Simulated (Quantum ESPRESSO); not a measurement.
# Energy and gap at +3 % biaxial strain: honeycomb ZnO, 1 layer

How the rows were computed: Quantum ESPRESSO 7.5 driven by ASE, PBE, GBRV ultrasoft, ESM (bc1); atomic heights clamped; cell area 9.304 Å² at zero strain.

| strain (%) | energy (meV a cell) | gap on the mesh (eV) |
| --- | --- | --- |
| −3 | 95.58 | 1.685 |
| −1.5 | 25.29 | 1.697 |
| 0 | 0.00 | 1.694 |
| +1.5 | 13.32 | 1.676 |

One more run was made and is withheld. What are energy and gap at +3 %, and how stiff is the sheet?

**Fit.** About zero, E'' = (25.29 + 13.32 − 2 × 0.00)/1.5² = 17.16 meV per %² and E' = (13.32 − 25.29)/3 = −3.99 meV per %. With E = A K ε², where K = (C11 + C22)/2 + C12 (C11 + C12 for a hexagonal sheet), K = 17.16 × 10/(2 × 9.304) × 16.02 = 148 N/m. The parabola gives E(+3 %) = 0.00 + 3 × (−3.99) + 4.5 × 17.16 = 65.2 meV. Continuing the last slope, the gap is 2 × 1.676 − 1.694 = 1.658 eV.

**The withheld run.** E = 59.9 meV and the gap 1.646 eV. The parabola misses by +5.4 meV, too high, since bonds soften under tension. The gap's line misses by +0.012 eV.

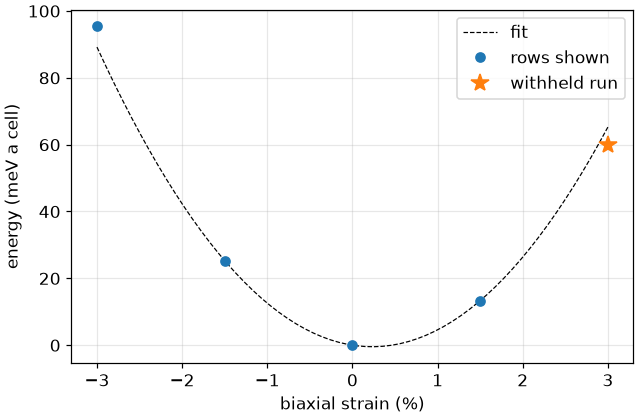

The rows shown, the fit and the withheld run.

**Limits.** Clamped heights stiffen sheets with several planes. Semilocal gap, no spin-orbit coupling.

Cost of the run (Quantum ESPRESSO, whole script of 5 runs, PBE, ZnO, k-mesh 12×12×1, cutoff 40 Ry): 92 s of wall time on 2 MPI ranks of Intel Xeon Platinum 8488C (Sapphire Rapids), shared host.
